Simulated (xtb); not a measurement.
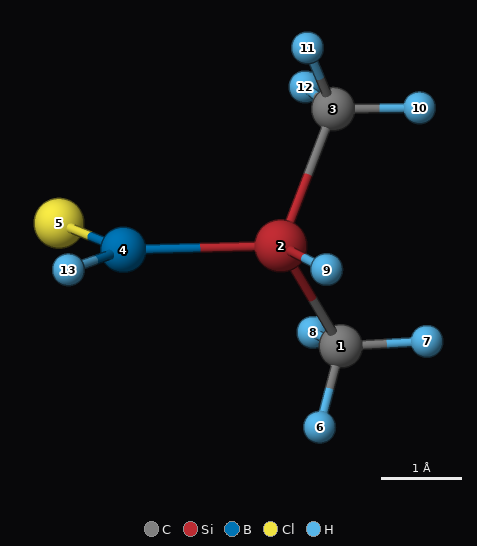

The structure as given in the input (ball-and-stick view, seen at a tilt; atoms are numbered from 1 in the order of the input). Bond lengths as drawn: B–Cl 1.70 Å, B–H 1.18 Å, B–Si 1.98 Å, C–H 1.09 Å, C–Si 1.91 Å and H–Si 1.48 Å.

# Frequency calculation, with input and output: C2H8BClSi (part 1 of 2)

The run: frequency calculation of C2H8BClSi, SMILES C[SiH](C)BCl. Method and program: GFN2-xTB (xtb 6.7.1 later snapshot).

The geometry was optimised with GFN2-xTB.

The input (mol.xyz):
```
13

C     -1.416731     0.503537     0.856195
Si     0.310665     0.492536     0.035535
C      1.180572    -1.115439     0.596541
B      0.159298     0.568848    -1.940239
Cl    -0.670382    -0.654062    -2.772903
H     -1.950026     1.426395     0.646771
H     -1.342416     0.404698     1.934566
H     -2.027992    -0.317758     0.491682
H      1.069227     1.614069     0.632581
H      1.214077    -1.189679     1.678925
H      2.202864    -1.161813     0.232237
H      0.659637    -1.992739     0.222359
H      0.611228     1.421417    -2.614241
```

File detailed.inp:
```
$symmetry
   desy=0.001
$end
```

Run as:
```bash
xtb mol.xyz --gfn2 --hess --chrg 0 --input detailed.inp | tee mol.out
```

Output:
```
* xtb version 6.7.1
   ID    Z sym.   atoms
    1    6 C      1, 3
    2   14 Si     2
    3    5 B      4
    4   17 Cl     5
    5    1 H      6-13

           -------------------------------------------------
          |                Calculation Setup                |
           -------------------------------------------------

          program call               : xtb mol.xyz --gfn2 --hess --chrg 0 --input detailed.inp
          coordinate file            : mol.xyz
          omp threads                :                     1

           -------------------------------------------------
          |                 G F N 2 - x T B                 |
           -------------------------------------------------

      * Hamiltonian:
        H0-scaling (s, p, d)           1.850000    2.230000    2.230000
        zeta-weighting                 0.500000
      * Dispersion:
        s8                             2.700000
        a1                             0.520000
        a2                             5.000000
        s9                             5.000000
      * Repulsion:
        kExp                           1.500000    1.000000
        rExp                           1.000000
      * Coulomb:
        alpha                          2.000000
        third order                    shell-resolved
        anisotropic                    true
        a3                             3.000000
        a5                             4.000000
        cn-shift                       1.200000
        cn-exp                         4.000000
        max-rad                        5.000000

          ...................................................
          :                      SETUP                      :
          :.................................................:
          :  # basis functions                  40          :
          :  # atomic orbitals                  38          :
          :  # shells                           20          :
          :  # electrons                        30          :
          :  max. iterations                   250          :
          :  Hamiltonian                  GFN2-xTB          :
          :  restarted?                      false          :
          :  GBSA solvation                  false          :
          :  PC potential                    false          :
          :  electronic temp.          300.0000000     K    :
          :  accuracy                    1.0000000          :
          :  -> integral cutoff          0.2500000E+02      :
          :  -> integral neglect         0.1000000E-07      :
          :  -> SCF convergence          0.1000000E-05 Eh   :
          :  -> wf. convergence          0.1000000E-03 e    :
          :  Broyden damping             0.4000000          :
          :  net charge                          0          :
          :  unpaired electrons                  0          :
          ...................................................

 iter      E             dE          RMSdq      gap      omega  full diag
   1    -15.8107993 -0.158108E+02  0.757E+00    3.54       0.0  T
   2    -15.9642829 -0.153484E+00  0.536E+00    1.76       1.0  T
   3    -16.0121328 -0.478499E-01  0.301E+00    2.73       1.0  T
   4    -16.0109090  0.122376E-02  0.228E+00    2.18       1.0  T
   5    -16.0322092 -0.213001E-01  0.959E-01    2.48       1.0  T
   6    -16.0335402 -0.133105E-02  0.309E-01    2.57       1.0  T
   7    -16.0335689 -0.286909E-04  0.282E-01    2.54       1.0  T
   8    -16.0338301 -0.261200E-03  0.453E-02    2.57       1.0  T
   9    -16.0338288  0.132333E-05  0.361E-02    2.57       1.0  T
  10    -16.0338322 -0.336832E-05  0.170E-02    2.58       1.6  T
  11    -16.0338337 -0.155557E-05  0.600E-03    2.57       4.6  T
  12    -16.0338339 -0.146779E-06  0.393E-03    2.57       7.1  T
  13    -16.0338339 -0.189664E-07  0.221E-03    2.57      12.6  T
  14    -16.0338339 -0.226643E-07  0.554E-04    2.57      50.1  T
  15    -16.0338339 -0.104687E-08  0.357E-04    2.57      77.8  T

   *** convergence criteria satisfied after 15 iterations ***

         #    Occupation            Energy/Eh            Energy/eV
      -------------------------------------------------------------
         1        2.0000           -1.0479613             -28.5165
       ...           ...                  ...                  ...
         9        2.0000           -0.4604355             -12.5291
        10        2.0000           -0.4592626             -12.4972
        11        2.0000           -0.4493642             -12.2278
        12        2.0000           -0.4358174             -11.8592
        13        2.0000           -0.4086435             -11.1198
        14        2.0000           -0.3979887             -10.8298
        15        2.0000           -0.3717885             -10.1169 (HOMO)
        16                         -0.2772960              -7.5456 (LUMO)
        17                         -0.1570840              -4.2745
        18                         -0.1415926              -3.8529
        19                         -0.1242428              -3.3808
        20                         -0.0470584              -1.2805
       ...                                ...                  ...
        38                          0.6884782              18.7344
      -------------------------------------------------------------
                  HL-Gap            0.0944925 Eh            2.5713 eV
             Fermi-level           -0.3245423 Eh           -8.8312 eV

 SCC (total)                   0 d,  0 h,  0 min,  0.009 sec
 SCC setup                      ...        0 min,  0.000 sec (  0.923%)
 Dispersion                     ...        0 min,  0.000 sec (  0.582%)
 classical contributions        ...        0 min,  0.000 sec (  0.117%)
 integral evaluation            ...        0 min,  0.001 sec ( 11.355%)
 iterations                     ...        0 min,  0.005 sec ( 63.475%)
 molecular gradient             ...        0 min,  0.002 sec ( 22.341%)
 printout                       ...        0 min,  0.000 sec (  1.049%)

         :::::::::::::::::::::::::::::::::::::::::::::::::::::
         ::                     SUMMARY                     ::
         :::::::::::::::::::::::::::::::::::::::::::::::::::::
         :: total energy             -15.872658047814 Eh    ::
         :: gradient norm              0.000031061976 Eh/a0 ::
         :: HOMO-LUMO gap              2.571272041984 eV    ::
         ::.................................................::
         :: SCC energy               -16.033805057787 Eh    ::
         :: -> isotropic ES            0.036305739431 Eh    ::
         :: -> anisotropic ES          0.004039883257 Eh    ::
         :: -> anisotropic XC          0.003680193336 Eh    ::
         :: -> dispersion             -0.008041640957 Eh    ::
         :: repulsion energy           0.161147009973 Eh    ::
         :: add. restraining           0.000000000000 Eh    ::
         :: total charge              -0.000000000000 e     ::
         :::::::::::::::::::::::::::::::::::::::::::::::::::::

           -------------------------------------------------
          |                Numerical Hessian                |
           -------------------------------------------------
step length          :   0.00500
SCC accuracy         :   0.30000
Hessian scale factor :   1.00000
frozen atoms in %    :   0.00000    0
RMS gradient         :   0.00003
estimated CPU  time      0.01 min

writing file <hessian>, containing the non-mass-weighted Hessian matrix in atomic units (Eₕ/Bohr²).

 projected vibrational frequencies (cm⁻¹)
eigval :       -0.00    -0.00    -0.00     0.00     0.00     0.00
eigval :       -8.06    96.44   117.81   127.93   133.54   184.50
eigval :      282.65   558.39   582.22   632.49   643.84   696.25
eigval :      738.52   799.21   806.72   817.23   831.47   850.38
eigval :     1070.25  1363.32  1366.48  1484.04  1488.57  1488.73
eigval :     1493.91  2130.69  2577.66  3028.94  3032.65  3036.32
eigval :     3037.96  3044.26  3047.74
           -------------------------------------------------
          |                Property Printout                |
           -------------------------------------------------

    * Orbital Energies and Occupations

         #    Occupation            Energy/Eh            Energy/eV
      -------------------------------------------------------------
         1        2.0000           -1.0479621             -28.5165
       ...           ...                  ...                  ...
         3        2.0000           -0.5679576             -15.4549
         4        2.0000           -0.5517074             -15.0127
         5        2.0000           -0.5146627             -14.0047
         6        2.0000           -0.4763221             -12.9614
         7        2.0000           -0.4669026             -12.7051
         8        2.0000           -0.4650635             -12.6550
         9        2.0000           -0.4604365             -12.5291
        10        2.0000           -0.4592638             -12.4972
        11        2.0000           -0.4493649             -12.2278
        12        2.0000           -0.4358177             -11.8592
        13        2.0000           -0.4086440             -11.1198
        14        2.0000           -0.3979896             -10.8298
        15        2.0000           -0.3717883             -10.1169 (HOMO)
        16                         -0.2772937              -7.5455 (LUMO)
        17                         -0.1570855              -4.2745
        18                         -0.1415924              -3.8529
        19                         -0.1242425              -3.3808
        20                         -0.0470592              -1.2805
        21                         -0.0312535              -0.8505
        22                         -0.0246055              -0.6696
        23                          0.0191547               0.5212
        24                          0.0205972               0.5605
        25                          0.0209919               0.5712
        26                          0.0408658               1.1120
       ...                                ...                  ...
        38                          0.6884778              18.7344
      -------------------------------------------------------------
                  HL-Gap            0.0944946 Eh            2.5713 eV
             Fermi-level           -0.3245410 Eh           -8.8312 eV

     #   Z          covCN         q      C6AA      α(0)
     1   6          3.648    -0.207    24.973     7.180
     2  14          3.615     0.402   100.347    19.228
     3   6          3.648    -0.207    24.973     7.180
     4   5          2.693     0.238    17.916     7.106
     5  17          0.848    -0.208   105.646    15.724
     6   1          0.925     0.022     2.709     2.574
     7   1          0.925     0.033     2.540     2.492
     8   1          0.925     0.032     2.557     2.500
     9   1          0.913    -0.101     5.591     3.699
    10   1          0.925     0.033     2.541     2.493
    11   1          0.925     0.022     2.709     2.574
    12   1          0.925     0.032     2.555     2.500
    13   1          0.937    -0.092     5.298     3.599

 Mol. C6AA /au·bohr⁶  :       2362.537849
 Mol. C8AA /au·bohr⁸  :      78169.970422
 Mol. α(0) /au        :         78.848605

Wiberg/Mayer (AO) data.
largest (>0.10) Wiberg bond orders for each atom

 ---------------------------------------------------------------------------
     #   Z sym  total        # sym  WBO       # sym  WBO       # sym  WBO
```

The xtb run behind this (13 atoms in its input) needed 0.47 s on one thread of Arm Neoverse V1. The host was shared, so the time is rough.
